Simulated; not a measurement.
# Ionisation energy of 1T-NiI₂ under honeycomb ZnS

1T-NiI₂ under honeycomb ZnS between vacuum on both sides (PBE+U-D4, 12 × 12 k-points in the plane). The curve is the electrostatic potential energy of an electron, averaged over planes parallel to the surface; zero is the valence edge.

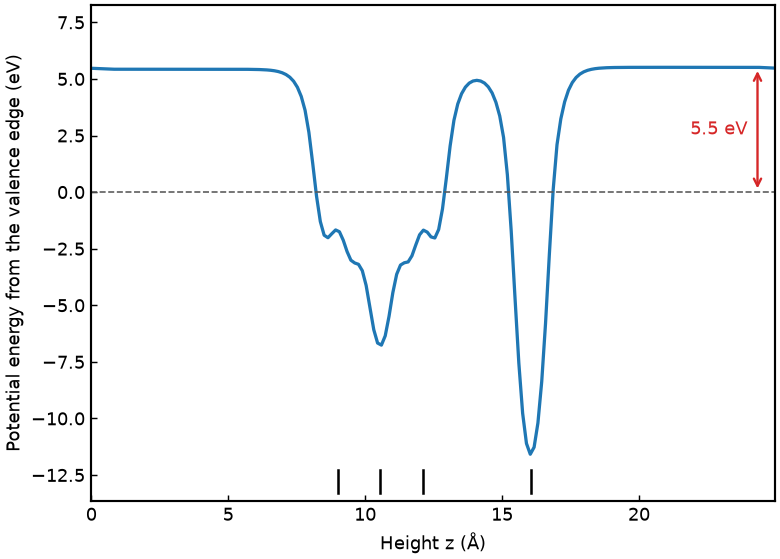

Away from the layers the potential is flat, and its height above the valence edge is the ionisation energy: 5.5 eV on the upper face and 5.4 eV on the lower one. The ticks at the foot mark the four atomic layers, 7.1 Å from the first to the last. Near the atoms the curve depends on how their cores are smoothed; only its flat parts count here. PBE puts the valence edge too high as a rule, so measured ionisation energies tend to be larger. Both sheets share one cell in the plane, so at least one of them is strained.

Values given without a source come from calculations.

Measured cost: 59 s on 4 threads of Arm Neoverse V1, shared host (SCF, bands and DOS, PBE+U-D4, spin-polarised, ZnNiSI2, 5 atoms, k-mesh 12×12×1, cutoff 420 eV).
